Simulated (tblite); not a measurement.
**Geometry relaxation, with input and output: C$_{5}$H$_{11}$ClSi$_{2}$ (part 1 of 4)**

C$_{5}$H$_{11}$ClSi$_{2}$, computed with GFN2-xTB geometry optimisation, gas phase (tblite 0.8.0).

It belongs to a series of runs on one base structure; here: C replaced by Si.

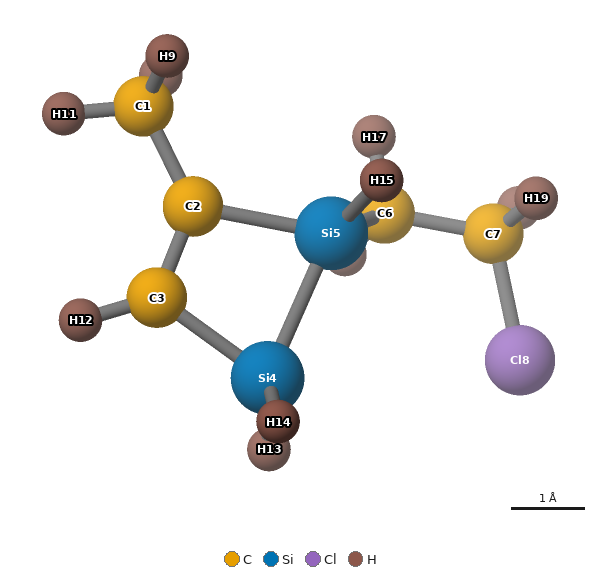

Fig. 1: The starting structure (ball-and-stick view, seen at a tilt; atoms are numbered from 1 in the order of the input). Bond lengths as drawn: C–C 1.37 to 1.55 Å, C–Cl 1.78 Å, C–H 1.08 to 1.10 Å, C–Si 1.86 to 1.94 Å, H–Si 1.48 to 1.50 Å and Si–Si 2.21 Å.

Key numbers

| quantity | value |
| --- | --- |
| outcome | converged |
| total energy | −659.7681 eV |
| hardware | 1 CPU thread, shared host |
| wall time | 1.6 s |
| peak memory | 0.18 GiB |

The input
```
{"job": {"kind": "relax", "xc": "GFN2-xTB", "basis": "xTB"}, "charge": 0, "multiplicity": 1}
C     -2.615600     0.958300    -0.276400
C     -1.604500    -0.144700     0.135800
C     -1.714600    -1.507400     0.236100
Si    -0.009800    -2.080900     0.818900
Si     0.236800     0.108700     0.701900
C      1.299500     0.723300    -0.691200
C      2.782400     0.942700    -0.377100
Cl     3.660900    -0.595700    -0.164900
H     -2.771000     1.662500     0.548500
H     -2.254900     1.506500    -1.142100
H     -3.591600     0.511300    -0.534500
H     -2.590100    -2.142100     0.025400
H      0.645300    -2.928200    -0.197200
H     -0.082800    -2.703000     2.178300
H      0.305900     0.937300     1.938500
H      1.206100     0.068700    -1.550000
H      0.896800     1.696200    -0.998500
H      3.264500     1.461500    -1.201300
H      2.926900     1.534400     0.542400
```

The first line tells a small driver script what to run in tblite; the rest is the geometry in Å.

Run as:
```bash
OMP_NUM_THREADS=1 python <driver script> task.json out
```

The program's output
```
step      E/eV     max force
  0    -659.32016    2.104
  1    -659.46509    0.717
  2    -659.51652    0.492
  3    -659.55468    0.482
  4    -659.59148    0.518
  5    -659.62203    0.603
  6    -659.65550    0.497
  7    -659.68244    0.459
  8    -659.69786    0.256
  9    -659.70684    0.243
 10    -659.71392    0.198
 11    -659.72086    0.220
 12    -659.72673    0.168
 13    -659.73092    0.148
 14    -659.73481    0.167
 15    -659.73933    0.221
 16    -659.74352    0.193
 17    -659.74608    0.101
 18    -659.74741    0.089
 19    -659.74857    0.088
 20    -659.75002    0.117
 21    -659.75142    0.091
 22    -659.75245    0.068
 23    -659.75323    0.069
 24    -659.75411    0.079
 25    -659.75525    0.091
 26    -659.75643    0.087
 27    -659.75732    0.060
 28    -659.75803    0.073
 29    -659.75884    0.094
 30    -659.75981    0.089
 31    -659.76070    0.081
 32    -659.76136    0.057
 33    -659.76190    0.057
 34    -659.76247    0.066
 35    -659.76305    0.065
 36    -659.76353    0.054
 37    -659.76393    0.049
 38    -659.76433    0.062
 39    -659.76470    0.057
 40    -659.76495    0.031
 41    -659.76506    0.027
 42    -659.76514    0.024
 43    -659.76522    0.027
 44    -659.76532    0.026
 45    -659.76539    0.023
 46    -659.76546    0.023
 47    -659.76553    0.022
 48    -659.76561    0.026
 49    -659.76570    0.024
 50    -659.76577    0.018
 51    -659.76583    0.015
 52    -659.76587    0.020
 53    -659.76591    0.017
 54    -659.76594    0.012
 55    -659.76597    0.012
 56    -659.76599    0.014
 57    -659.76601    0.016
 58    -659.76605    0.019
 59    -659.76608    0.016
 60    -659.76611    0.015
 61    -659.76614    0.012
 62    -659.76616    0.010
 63    -659.76617    0.010
 64    -659.76619    0.014
 65    -659.76622    0.022
 66    -659.76626    0.022
 67    -659.76631    0.017
 68    -659.76636    0.017
 69    -659.76642    0.022
 70    -659.76651    0.029
 71    -659.76662    0.030
 72    -659.76675    0.028
 73    -659.76684    0.026
 74    -659.76690    0.018
 75    -659.76695    0.020
 76    -659.76700    0.015
 77    -659.76703    0.016
 78    -659.76707    0.017
 79    -659.76711    0.019
 80    -659.76717    0.021
 81    -659.76723    0.019
 82    -659.76728    0.013
 83    -659.76730    0.011
 84    -659.76733    0.013
 85    -659.76736    0.017
 86    -659.76740    0.015
 87    -659.76743    0.016
 88    -659.76746    0.018
 89    -659.76751    0.021
 90    -659.76758    0.025
 91    -659.76769    0.026
 92    -659.76779    0.024
 93    -659.76787    0.024
 94    -659.76792    0.015
 95    -659.76797    0.017
 96    -659.76801    0.014
 97    -659.76806    0.012
 98    -659.76807    0.009
```

Trajectory as extended XYZ (Å, eV, eV/Å), 43 of the 99 frames kept, from step=0 to step=98
```
19
Properties=species:S:1:pos:R:3:forces:R:3 step=0 energy=-659.32016
C    -2.6156    0.9583   -0.2764    0.1550  -1.5270   0.4200
C    -1.6045   -0.1447    0.1358   -0.3940  -0.1040  -0.0930
C    -1.7146   -1.5074    0.2361   -0.5610   1.0760  -0.2840
Si   -0.0098   -2.0809    0.8189   -0.1300  -2.0490   0.4610
Si    0.2368    0.1087    0.7019   -0.6820   1.2710   0.9380
C     1.2995    0.7233   -0.6912    0.7970   0.9910  -0.4420
C     2.7824    0.9427   -0.3771   -0.4160   0.1870   0.1580
Cl    3.6609   -0.5957   -0.1649   -0.1570   0.0450   0.0680
H    -2.7710    1.6625    0.5485    0.1880  -0.2370  -0.1610
H    -2.2549    1.5065   -1.1421    0.1540  -0.0440   0.0430
H    -3.5916    0.5113   -0.5345    0.3930   0.1430   0.1130
H    -2.5901   -2.1421    0.0254    0.2830   0.6860   0.0230
H     0.6453   -2.9282   -0.1972   -0.0710  -0.0900   0.2740
H    -0.0828   -2.7030    2.1783    0.0860   0.0140  -0.5420
H     0.3059    0.9373    1.9385    0.1080   0.0570  -0.3630
H     1.2061    0.0687   -1.5500    0.0370  -0.1160  -0.1390
H     0.8968    1.6962   -0.9985    0.1810  -0.0310  -0.0960
H     3.2645    1.4615   -1.2013    0.1490   0.0210  -0.1040
H     2.9269    1.5344    0.5424   -0.1190  -0.2910  -0.2740
19
Properties=species:S:1:pos:R:3:forces:R:3 step=2 energy=-659.51652
C    -2.6073    0.9203   -0.2670    0.0490  -0.0600  -0.0300
C    -1.6123   -0.1406    0.1347    0.1750  -0.0200   0.1320
C    -1.7258   -1.4846    0.2303    0.1570   0.1360   0.0510
Si   -0.0205   -2.1279    0.8287   -0.4040   0.0640  -0.1410
Si    0.2147    0.1357    0.7233   -0.2150  -0.1010  -0.0820
C     1.3158    0.7456   -0.7009   -0.2120   0.0390   0.0620
C     2.7753    0.9500   -0.3774    0.0730   0.0740  -0.1310
Cl    3.6542   -0.5937   -0.1623   -0.1890   0.0540   0.0600
H    -2.7636    1.6508    0.5416    0.1850  -0.3420  -0.1190
H    -2.2513    1.4996   -1.1346    0.0700  -0.3100   0.2760
H    -3.5825    0.5124   -0.5315    0.0340  -0.1620   0.0340
H    -2.5838   -2.1178    0.0248   -0.1430   0.4570  -0.1110
H     0.6443   -2.9345   -0.1896    0.0160  -0.2600   0.1020
H    -0.0803   -2.7065    2.1644    0.0220  -0.2910   0.0000
H     0.3100    0.9442    1.9310    0.0970   0.3740   0.0700
H     1.2082    0.0676   -1.5517    0.0730   0.0920   0.0780
H     0.9024    1.7012   -1.0047    0.1110   0.2900  -0.2370
H     3.2696    1.4613   -1.2027    0.1610   0.0220  -0.0350
H     2.9230    1.5261    0.5361   -0.0600  -0.0540   0.0210
19
Properties=species:S:1:pos:R:3:forces:R:3 step=5 energy=-659.62203
C    -2.5989    0.8837   -0.2629   -0.0790   0.1070   0.0030
C    -1.5984   -0.1341    0.1487    0.0370   0.0220   0.0220
C    -1.7233   -1.4657    0.2318   -0.1780  -0.2960  -0.0030
Si   -0.0671   -2.1535    0.8198    0.3150   0.2330   0.0430
Si    0.1913    0.1475    0.7337    0.5980  -0.0730   0.0180
C     1.3027    0.7721   -0.7024   -0.0470   0.0930  -0.0170
C     2.7731    0.9627   -0.3902   -0.0820   0.0050   0.0670
Cl    3.6242   -0.5875   -0.1529   -0.1310  -0.0690   0.0180
H    -2.7370    1.6058    0.5327   -0.0360   0.0930   0.3200
H    -2.2344    1.4594   -1.1060    0.1730  -0.0070  -0.2750
H    -3.5739    0.4869   -0.5255   -0.0610  -0.2840  -0.0060
H    -2.6036   -2.0418    0.0075   -0.3510   0.1150  -0.1590
H     0.6426   -2.9728   -0.1684   -0.1010  -0.1430   0.1150
H    -0.0770   -2.7489    2.1536   -0.0570  -0.2250  -0.0370
H     0.3246    0.9967    1.9289    0.0170   0.1870  -0.1290
H     1.2169    0.0795   -1.5431   -0.0750   0.0920   0.0320
H     0.9217    1.7381   -1.0390    0.0460   0.0280  -0.0830
H     3.2933    1.4648   -1.2086    0.0000   0.0010   0.0380
H     2.9134    1.5165    0.5350    0.0120   0.1190   0.0330
19
Properties=species:S:1:pos:R:3:forces:R:3 step=7 energy=-659.68244
C    -2.5989    0.8699   -0.2605    0.1360  -0.0420   0.1080
C    -1.5838   -0.1364    0.1616   -0.0250   0.0610  -0.0380
C    -1.7315   -1.4671    0.2330   -0.2050  -0.0710  -0.0520
Si   -0.0759   -2.1516    0.8167    0.3490  -0.1760   0.2410
Si    0.2194    0.1479    0.7411    0.1510   0.0780   0.1190
C     1.2904    0.7974   -0.7049    0.3150   0.1530  -0.1490
C     2.7664    0.9724   -0.3942   -0.0130   0.0740   0.1210
Cl    3.5922   -0.5888   -0.1449   -0.1120  -0.0980   0.0070
H    -2.7217    1.5808    0.5503   -0.1590   0.1290   0.1240
H    -2.2102    1.4296   -1.1062   -0.0230   0.0400  -0.1850
H    -3.5713    0.4467   -0.5213    0.1750  -0.0720   0.0490
H    -2.6471   -1.9809   -0.0178   -0.1040  -0.0360  -0.0510
H     0.6333   -3.0114   -0.1444   -0.1200  -0.0370   0.0880
H    -0.0795   -2.7969    2.1431   -0.0690  -0.0420  -0.1890
H     0.3365    1.0488    1.9171    0.0220   0.0020  -0.2560
H     1.2165    0.0955   -1.5348   -0.1490   0.0280  -0.0880
H     0.9383    1.7667   -1.0694   -0.0650  -0.0740   0.0540
H     3.3094    1.4669   -1.2088   -0.1330  -0.0520   0.1370
H     2.9077    1.5198    0.5370    0.0280   0.1340  -0.0380
19
Properties=species:S:1:pos:R:3:forces:R:3 step=9 energy=-659.70684
C    -2.5929    0.8688   -0.2557    0.1370  -0.0080   0.0570
C    -1.5769   -0.1391    0.1659    0.0630   0.0260   0.0110
C    -1.7396   -1.4703    0.2325    0.0690   0.0020   0.0140
Si   -0.0636   -2.1523    0.8249   -0.0620  -0.0670   0.0320
Si    0.2387    0.1480    0.7451   -0.1450   0.0280  -0.0830
C     1.2977    0.8105   -0.7111    0.0430  -0.0320  -0.0130
C     2.7652    0.9784   -0.3897    0.0630  -0.0020   0.0570
Cl    3.5741   -0.5946   -0.1414   -0.1010  -0.0460   0.0290
H    -2.7252    1.5784    0.5627   -0.1120   0.0300  -0.0930
H    -2.2037    1.4202   -1.1149   -0.1200  -0.0010   0.0420
H    -3.5608    0.4275   -0.5169    0.2310   0.0260   0.0720
H    -2.6700   -1.9624   -0.0301    0.1060  -0.0310   0.0310
H     0.6237   -3.0282   -0.1317   -0.0540  -0.0480   0.0230
H    -0.0845   -2.8183    2.1321   -0.0530  -0.0600  -0.0410
H     0.3424    1.0691    1.9000    0.0510   0.0190  -0.1660
H     1.2086    0.1038   -1.5362   -0.0630   0.0450  -0.0920
H     0.9403    1.7743   -1.0778   -0.0720  -0.0030   0.0650
H     3.3089    1.4656   -1.2022   -0.0130   0.0080   0.0410
H     2.9076    1.5298    0.5373    0.0310   0.1150   0.0130
19
Properties=species:S:1:pos:R:3:forces:R:3 step=12 energy=-659.72673
C    -2.5730    0.8671   -0.2454   -0.0590   0.0480  -0.0350
C    -1.5634   -0.1402    0.1715    0.0120   0.0280   0.0170
C    -1.7367   -1.4703    0.2339    0.0820   0.0080   0.0190
Si   -0.0633   -2.1600    0.8326   -0.1000   0.0510  -0.0880
Si    0.2400    0.1501    0.7362    0.0690  -0.0920  -0.0830
C     1.3038    0.8176   -0.7170   -0.1570  -0.0430   0.0430
C     2.7687    0.9830   -0.3801   -0.0710  -0.0040  -0.0500
Cl    3.5455   -0.6046   -0.1332   -0.0430   0.0190   0.0700
H    -2.7404    1.5809    0.5615    0.0340   0.0340  -0.0420
H    -2.2114    1.4139   -1.1167    0.0190   0.0620   0.0430
H    -3.5260    0.4115   -0.5045   -0.0610  -0.0900   0.0040
H    -2.6729   -1.9503   -0.0355    0.1480  -0.0360   0.0590
H     0.6087   -3.0499   -0.1186   -0.0170  -0.0520  -0.0310
H    -0.0965   -2.8465    2.1210   -0.0580  -0.0750   0.0970
H     0.3547    1.0908    1.8648    0.0470   0.0630  -0.0370
H     1.1966    0.1182   -1.5488    0.0780   0.0720  -0.0300
H     0.9341    1.7804   -1.0752   -0.0080   0.0230   0.0770
H     3.3102    1.4662   -1.1930    0.0890   0.0060  -0.0260
H     2.9114    1.5516    0.5391   -0.0040  -0.0220  -0.0060
19
Properties=species:S:1:pos:R:3:forces:R:3 step=14 energy=-659.73481
C    -2.5675    0.8672   -0.2426   -0.0980  -0.0150  -0.0340
C    -1.5568   -0.1379    0.1751   -0.0370   0.0560  -0.0150
C    -1.7302   -1.4680    0.2354   -0.0100   0.0630  -0.0080
Si   -0.0703   -2.1639    0.8315    0.0820  -0.0960   0.0580
Si    0.2436    0.1461    0.7283    0.1200  -0.0540   0.1030
C     1.2978    0.8193   -0.7178    0.0500   0.0590  -0.0500
C     2.7652    0.9854   -0.3793   -0.0580   0.0310  -0.0430
Cl    3.5289   -0.6076   -0.1242   -0.0260   0.0390   0.0680
H    -2.7448    1.5840    0.5572    0.0490   0.0410   0.0240
H    -2.2137    1.4152   -1.1139    0.0560   0.0680  -0.0150
H    -3.5136    0.3982   -0.4982   -0.1200  -0.0730  -0.0220
H    -2.6631   -1.9468   -0.0336    0.0400  -0.0770   0.0320
H     0.6004   -3.0637   -0.1145   -0.0300  -0.0230  -0.0260
H    -0.1062   -2.8644    2.1213   -0.0590   0.0110  -0.0100
H     0.3641    1.1052    1.8450    0.0370   0.0150  -0.0460
H     1.1967    0.1299   -1.5573    0.0660   0.0440  -0.0420
H     0.9304    1.7852   -1.0684   -0.0280   0.0380   0.0690
H     3.3169    1.4664   -1.1904    0.0130  -0.0510   0.0090
H     2.9124    1.5594    0.5388   -0.0460  -0.0770  -0.0530
19
Properties=species:S:1:pos:R:3:forces:R:3 step=16 energy=-659.74352
C    -2.5695    0.8687   -0.2429   -0.0210  -0.0460  -0.0010
C    -1.5516   -0.1310    0.1778   -0.0030   0.0190  -0.0170
C    -1.7217   -1.4616    0.2373   -0.0330   0.0360   0.0010
Si   -0.0725   -2.1727    0.8334    0.1190  -0.1120   0.1030
Si    0.2561    0.1357    0.7254    0.0230   0.0200   0.1260
C     1.2932    0.8233   -0.7217    0.1470   0.0810  -0.0800
C     2.7582    0.9892   -0.3818    0.0540   0.0060   0.0000
Cl    3.5095   -0.6077   -0.1086   -0.0090   0.0240   0.0500
H    -2.7463    1.5913    0.5533    0.0100  -0.0220   0.0210
H    -2.2134    1.4229   -1.1112   -0.0030  -0.0090  -0.0180
H    -3.5097    0.3796   -0.4933   -0.0490   0.0490  -0.0270
H    -2.6472   -1.9520   -0.0278   -0.0530  -0.0560   0.0000
H     0.5892   -3.0798   -0.1135   -0.0250  -0.0090  -0.0160
H    -0.1220   -2.8820    2.1227   -0.0440   0.0590  -0.0640
H     0.3774    1.1208    1.8207    0.0400  -0.0170  -0.0160
H     1.2024    0.1463   -1.5706    0.0130   0.0250  -0.0630
H     0.9231    1.7932   -1.0541   -0.0500   0.0560   0.0340
H     3.3253    1.4628   -1.1875   -0.0390  -0.0650  -0.0090
H     2.9098    1.5623    0.5350   -0.0760  -0.0380  -0.0240
19
Properties=species:S:1:pos:R:3:forces:R:3 step=19 energy=-659.74857
C    -2.5711    0.8675   -0.2433    0.0290  -0.0080   0.0060
C    -1.5477   -0.1280    0.1785    0.0110  -0.0550   0.0030
C    -1.7178   -1.4587    0.2396    0.0170  -0.0590   0.0230
Si   -0.0670   -2.1811    0.8390   -0.0270   0.0650  -0.0520
Si    0.2651    0.1311    0.7289   -0.0080   0.0210  -0.0750
C     1.2979    0.8299   -0.7282   -0.0490  -0.0150   0.0150
C     2.7593    0.9905   -0.3833    0.0040  -0.0100  -0.0020
Cl    3.4987   -0.6066   -0.0950    0.0180  -0.0180   0.0420
H    -2.7469    1.5921    0.5526   -0.0040  -0.0480   0.0090
H    -2.2149    1.4249   -1.1109   -0.0250  -0.0410  -0.0040
H    -3.5113    0.3754   -0.4931    0.0010   0.0690  -0.0140
H    -2.6418   -1.9586   -0.0241    0.0050   0.0200   0.0130
H     0.5811   -3.0900   -0.1147   -0.0050  -0.0120  -0.0070
H    -0.1350   -2.8879    2.1211   -0.0250   0.0040   0.0350
H     0.3893    1.1289    1.8079    0.0450   0.0050   0.0430
H     1.2066    0.1593   -1.5836   -0.0020   0.0580  -0.0290
H     0.9154    1.8023   -1.0429    0.0140   0.0120   0.0180
H     3.3285    1.4557   -1.1887    0.0310  -0.0190  -0.0420
H     2.9018    1.5626    0.5327   -0.0280   0.0300   0.0190
```

Hardware used: one thread of Arm Neoverse N1. The machine was shared with other jobs.
